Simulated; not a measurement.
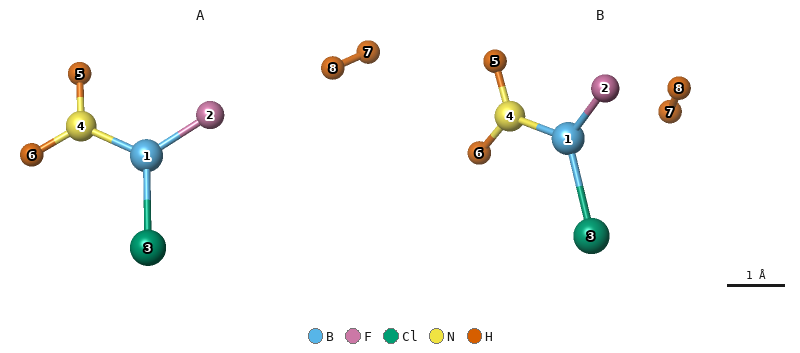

Two geometries of BNH₄ClF, drawn at one scale. One is the start of a relaxation, the other its converged end. Style: ball-and-stick. Shown at a tilt.

These are results of an electronic-structure code, RKS BLYP/def2-SVP, not measurements. (no spin polarisation; force threshold 0.03 eV/Å; at most 50 steps)

Which of the two is the end point?

Answer. Structure A is the relaxed one. The run was meant to prepare an end point of a later path (reaction) calculation, from a guessed geometry; whether the relaxed structure still is that end point isn't judged here. The energy falls by 0.243 eV in 28 accepted moves (30 points after the start). Largest force component: 1.5 eV/Å at the start, 0.018 eV/Å at the end. The line search rejected the trial steps at points 18, 25 of the run, counted from 0. The forces were under the threshold at step 23 (counted from 0), but the run went on from there. H7 moves most after the best rigid fit: 2.05 Å. Largest moves by element: H 2.05 Å, F 0.97 Å, Cl 0.90 Å, N 0.56 Å, B 0.51 Å. Some distances before and after: H7–H8 0.719 → 0.767 Å, B1–F2 1.335 → 1.347 Å, B1–Cl3 1.795 → 1.791 Å. The run took 82 s on 1 thread of Arm Neoverse V1, with other jobs on the host, peak memory 0.14 GiB.
